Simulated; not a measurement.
**Simulated STM of Co monolayer on Ir(100), started antiferromagnetic**

Aim: Tersoff-Hamann images and vacuum spectra of Co monolayer on Ir(100), started antiferromagnetic.

Method: plane-wave DFT, PBE, built-in PAW, in the first sound run; inputs show where later runs differ.

## (1) Set-up

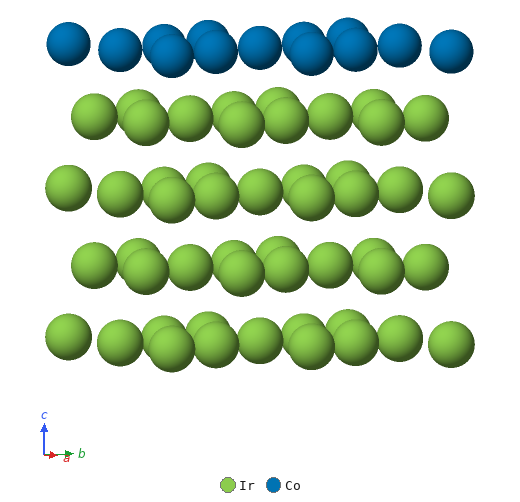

The starting structure, seen from the side, with the c axis up (iridium green, cobalt blue). 2×2×1 cells are drawn. Some periodic images of atoms are drawn too.

The cell holds 10 atoms: 8 Ir and 2 Co. Cell: a = 3.840 Å, b = 3.840 Å, c = 24.557 Å, α = 90.0°, β = 90.0°, γ = 90.0°. Vacuum lies along c.

## (2) Relaxing the slab

The structure is relaxed first, because levels and dipoles at a surface follow the positions of the outer atoms.

input.yaml

```yaml
crystal:
  lattice:
    - [3.84, 0.0, 0.0]
    - [0.0, 3.84, 0.0]
    - [0.0, 0.0, 24.5574468085]
  atoms:
    - { symbol: Ir, position: [0.0, 0.0, 0.3461271877] }
    - { symbol: Ir, position: [0.5, 0.5, 0.3461271877] }
    - { symbol: Ir, position: [0.0, 0.5, 0.4243112112] }
    - { symbol: Ir, position: [0.5, 0.0, 0.4243112112] }
    - { symbol: Ir, position: [0.0, 0.0, 0.5024952348] }
    - { symbol: Ir, position: [0.5, 0.5, 0.5024952348] }
    - { symbol: Ir, position: [0.0, 0.5, 0.5806792584] }
    - { symbol: Ir, position: [0.5, 0.0, 0.5806792584] }
    - { symbol: Co, position: [0.0, 0.0, 0.6538728123], spin: 3.0 }
    - { symbol: Co, position: [0.5, 0.5, 0.6538728123], spin: -3.0 }
magnetization:
  spin_polarized: true
kpoints:
  mp_grid: { grid: [7, 7, 1] }
hamiltonian:
  xc: pbe
scf:
  occupations: { method: fermi_dirac, width: 0.1 }
  convergence: { dr2_threshold: 1.0e-08 }
efield:
  axis: 3
  dipole_correction: true
  ramp_position: 0.97
  ramp_width: 0.06
relax:
  f_tol: 0.015
  max_steps: 90
  constraints: [{ sites: [0, 1, 2, 3] }]
output:
  write_potential: true
  write_density: true
  volumetric_format: npy
```

On the command line:

```sh
$ dft run input.yaml --threads 4 --pin off --max-ram 6144MiB --backend cpu --events-out ev --progress --plain --runs-dir out
```

The runs that follow: band densities for the images; varying the input; A changed input. Settings of the main run: cutoff 420 eV, 16×16×1 k-mesh, Fermi-Dirac occupations, smearing width 0.05 eV, collinear spin, surface Co monolayer on Ir(100), started antiferromagnetic, biases (-0.05, -0.4, -1.2, 0.05, 0.4, 1.2) V, heights (3, 5) Å, starting moments 0 0 0 0 0 0 0 0 3 -3 μB.

In doubt: warnings of the run leave room for a lower electronic state (in some of the runs), so energies may not be the lowest and differences between runs may mislead.

**Question.** What will these runs give for the filled states, sample bias -0.05 V, setpoint the mean density at 3 Å; and empty states, sample bias +0.05 V, setpoint the mean density at 3 Å?

The bright spots lie over Co in the filled states and over Co in the empty states, with corrugations from 0.0075 to 0.21 Å. Between 3 and 5 Å the density falls as exp(−2κz) with κ from 1.07 to 1.25 Å⁻¹, so the current drops by a factor of 8.5 to 12 per ångström. A spin-polarised tip changes the corrugation; over all biases run the largest change is from 0.21 to 0.27 Å. Atoms of opposite moment, alike to a plain tip, then look different.

| Quantity | Value |
| --- | --- |
| work function | 4.64 eV |
| filled states, sample bias -0.05 V, setpoint the mean density at 3 Å | corrugation 0.21 Å, highest over Co |
| filled states, sample bias -0.05 V, setpoint the mean density at 5 Å | corrugation 0.024 Å, highest over Co |
| filled states, sample bias -0.4 V, setpoint the mean density at 3 Å | corrugation 0.14 Å, highest over Co |
| filled states, sample bias -0.4 V, setpoint the mean density at 5 Å | corrugation 0.017 Å, highest over Co |
| filled states, sample bias -1.2 V, setpoint the mean density at 3 Å | corrugation 0.092 Å, highest over Co |
| filled states, sample bias -1.2 V, setpoint the mean density at 5 Å | corrugation 0.011 Å, highest over Co |
| empty states, sample bias +0.05 V, setpoint the mean density at 3 Å | corrugation 0.21 Å, highest over Co |
| empty states, sample bias +0.05 V, setpoint the mean density at 5 Å | corrugation 0.041 Å, highest over Co |
| empty states, sample bias +0.4 V, setpoint the mean density at 5 Å | corrugation 0.012 Å, highest over Co |
| empty states, sample bias +1.2 V, setpoint the mean density at 3 Å | corrugation 0.079 Å, highest over Co |
| empty states, sample bias +1.2 V, setpoint the mean density at 5 Å | corrugation 0.0075 Å, too flat to name a site |

Windows of 0.1 eV or less hold few states of the mesh, so their images are sensitive to sampling. The Tersoff-Hamann model takes an s-wave tip and leaves out forces between tip and sample. The in-plane cell was held at the value typed in, not relaxed. The program found another magnetic order that lies lower in at least one run, so the order shown is not the ground state. Spin-orbit coupling is left out, which matters for the bands of elements this heavy. The program flags that a lower electronic or magnetic state may exist in some of these runs, so differences between them are in doubt.

Measured cost of this study's runs, whether or not they are used above (PBE, spin-polarised, CoIr4, 10 atoms, cutoff 420 eV), all on 4 threads of Intel Xeon Platinum 8488C (Sapphire Rapids), shared host:

| run | k-mesh | wall time |
| --- | --- | --- |
| relaxation of atoms | 7×7×1 | 86 s |
| SCF and DOS | 16×16×1 | 2.1 min |
| SCF (altered settings) | 4×4×1 | 19 s |
| SCF (altered settings) | 16×16×1 | 2 min |

[Logs are printed without paths, hosts, clocks, repeated set-up lines and the standing remarks that a program may print on its own settings, such as how far it seeks lower states.]

[Hosts, paths, dates, database ids (printed as entryN), source tags and the programs' standing remarks are cut or masked in the printed files.]
